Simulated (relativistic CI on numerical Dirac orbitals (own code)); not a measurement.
```
atom Lu  Z=71  charge=3  electrons=68
nucleus A=175  rms_radius_fm=5.3700
hamiltonian dirac-coulomb  breit=on  qed=on  c_scale=1
orbitals kli  potential=per-configuration
slater_scale 0.8
correlation none
mixing on
configurations
  [Xe] 4f14
  [He] 2s2 2p5 3s2 3p6 3d10 4s2 4p6 4d10 4f14 5s2 5p6 5d
end
absorption L2,3 T=10 lorentz=5 gauss=1
crystal_field D3d 10Dq=33050 Dsigma=-860 Dtau=10
```

Multiplet model: relativistic Dirac–Coulomb–Breit theory, one configuration a step, Slater integrals scaled by 0.8, 10 K, Voigt broadening (Lorentzian 5 eV, Gaussian 1 eV full widths), computed with a radial Dirac CI code.

The L₂,₃ X-ray absorption spectrum that results, with the strongest transitions as sticks:

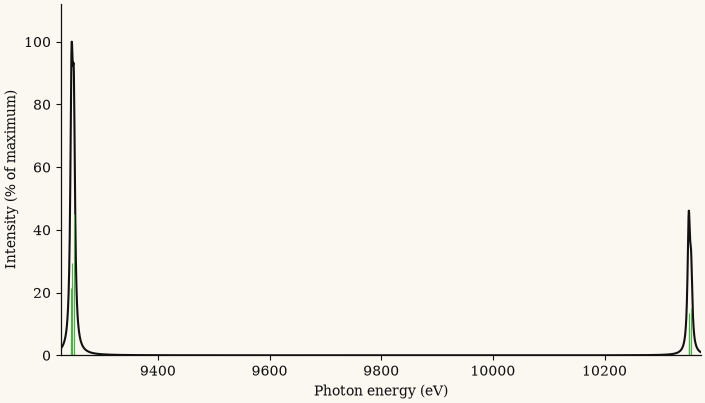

The main maxima lie at 9245.7 eV (100), 9248.6 eV (93) and 10351.2 eV (46), heights in % of the largest; the centroid is at 9575.3 eV. The lower edge holds 0.70 of the intensity (branching ratio, edges parted at 9800 eV), and the core spin-orbit splitting of the orbitals is 1130 eV. The ground state has S = 0.00.

Limits of the model: free-ion energies, so absolute edge positions are off by a few eV from solids.
